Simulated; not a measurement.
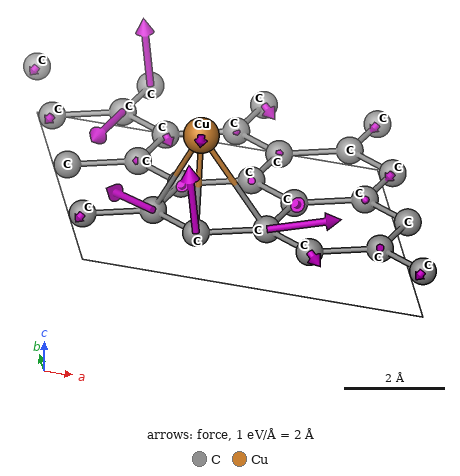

Starting geometry of a slab of composition CuC$_{18}$ with the computed forces as purple arrows. A ball-and-stick model of the cell of the calculation, outlined in the plane, without the vacuum, seen from a free direction.

It is Cu on graphene monolayer, set down by a guess. The run was meant to prepare an end point of a later path (adatom hop) calculation, from a guessed geometry; whether the relaxed structure still is that end point isn't judged here.

Method: DFT PBE, scalar-relativistic, plane waves, PAW.

Input file:
```yaml
crystal:
  lattice:
    - [7.398, 0.0, 0.0]
    - [-3.699, 6.406856, 0.0]
    - [0.0, 0.0, 13.0]
  atoms:
    - { symbol: C, position: [0.0, 0.0, 0.0769231] }
    - { symbol: C, position: [0.2222222, 0.1111111, 0.0769231] }
    - { symbol: C, position: [0.0, 0.3333333, 0.0769231] }
    - { symbol: C, position: [0.2222222, 0.4444444, 0.0769231] }
    - { symbol: C, position: [0.0, 0.6666667, 0.0769231] }
    - { symbol: C, position: [0.2222222, 0.7777778, 0.0769231] }
    - { symbol: C, position: [0.3333333, 0.0, 0.0769231] }
    - { symbol: C, position: [0.5555556, 0.1111111, 0.0769231] }
    - { symbol: C, position: [0.3333333, 0.3333333, 0.0769231] }
    - { symbol: C, position: [0.5555556, 0.4444444, 0.0769231] }
    - { symbol: C, position: [0.3333333, 0.6666667, 0.0769231] }
    - { symbol: C, position: [0.5555556, 0.7777778, 0.0769231] }
    - { symbol: C, position: [0.6666667, 0.0, 0.0769231] }
    - { symbol: C, position: [0.8888889, 0.1111111, 0.0769231] }
    - { symbol: C, position: [0.6666667, 0.3333333, 0.0769231] }
    - { symbol: C, position: [0.8888889, 0.4444444, 0.0769231] }
    - { symbol: C, position: [0.6666667, 0.6666667, 0.0769231] }
    - { symbol: C, position: [0.8888889, 0.7777778, 0.0769231] }
    - { symbol: Cu, position: [0.3502885, 0.0088466, 0.24], spin: 1.0 }
magnetization:
  spin_polarized: true
basis:
  ecutwfc: 420.0
kpoints:
  mp_grid: { grid: [2, 2, 1] }
hamiltonian:
  xc: pbe
scf:
  occupations: { method: gaussian, width: 0.05 }
  lower_state_search: "off"
relax:
  f_tol: 0.03
  max_steps: 60
  adjacent_minimum: "off"
```

Run as
```bash
dft run input.yaml --threads 2 --pin off --max-ram 5120MiB --backend cpu --events-out ev --progress --plain --runs-dir out
```

**What follows when this structure is relaxed?**

It isn't relaxed: the largest force vector, on C atoms, is 0.77 eV/Å. The final displacements follow the starting forces only in part (cosine between the two patterns 0.52). C7 moves most relative to the structure's centre: 0.12 Å along the normal (+c). By element the largest moves are C 0.12 Å, Cu 0.04 Å. The cell doesn't change. Among the contacts that change: C7–Cu19 2.123 → 2.049 Å, C2–Cu19 2.585 → 2.605 Å, C6–Cu19 2.587 → 2.607 Å, C8–Cu19 2.495 → 2.512 Å. Among the angles between lasting bonds that change: C2–C7–Cu19 91.4° → 95.0°, C6–C7–Cu19 91.5° → 95.1°, C8–C7–Cu19 87.1° → 90.3°. Over 3 geometry steps the energy falls by 65.4 meV per cell of the calculation. The largest force component goes from 0.77 to 0.012 eV/Å. Cost: 80 s on 2 threads of Arm Neoverse V1, with other jobs on the host, peak memory 1 GiB.

Limits of the set-up: the periodic images lie only 7.4 Å apart, so the values are limited by the cell's size.
